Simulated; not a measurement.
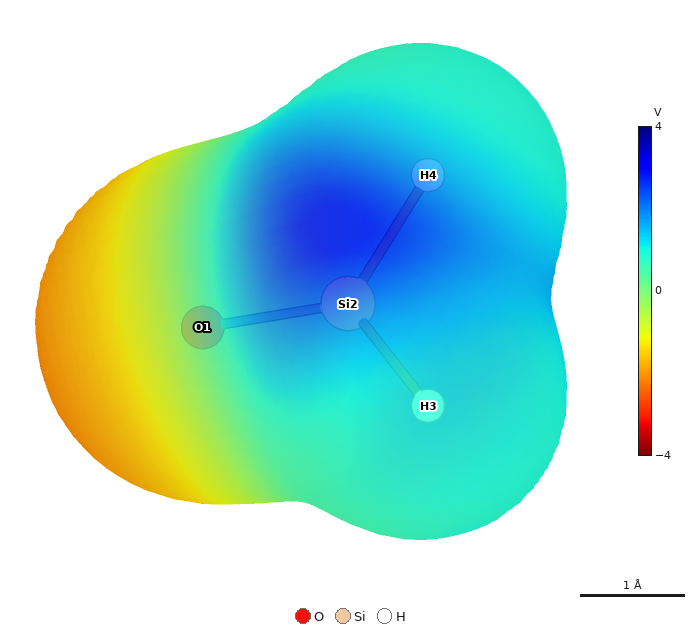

*H₂OSi (SMILES O=[SiH2]). The molecular electrostatic potential painted on the density surface at 0.002 e/bohr³, seen at a tilt; the colour scale runs from red (negative) to blue (positive).*

Geometry: PBE0-D4/def2-TZVP.

Method: isolated molecule in a Gaussian basis; Kohn-Sham density functional theory, functional PBE0.

```xyz
4

O    -1.5251   -1.2654    2.5107
Si   -1.1487   -1.3853    1.0473
H    -0.5104   -2.5856    0.4484
H    -1.3739   -0.3165    0.0405
```

Describe the electrostatic potential map.

The most negative region (about −2.2 V) lies over O1, the most positive (about +3.1 V) over Si2. O1 is a likely acceptor of a hydrogen bond.

The run behind this (4 atoms in its input) took 1.2 s of wall time on one thread of Intel Xeon 6975P-C (Granite Rapids). The host was shared with other jobs. The program was a development build.
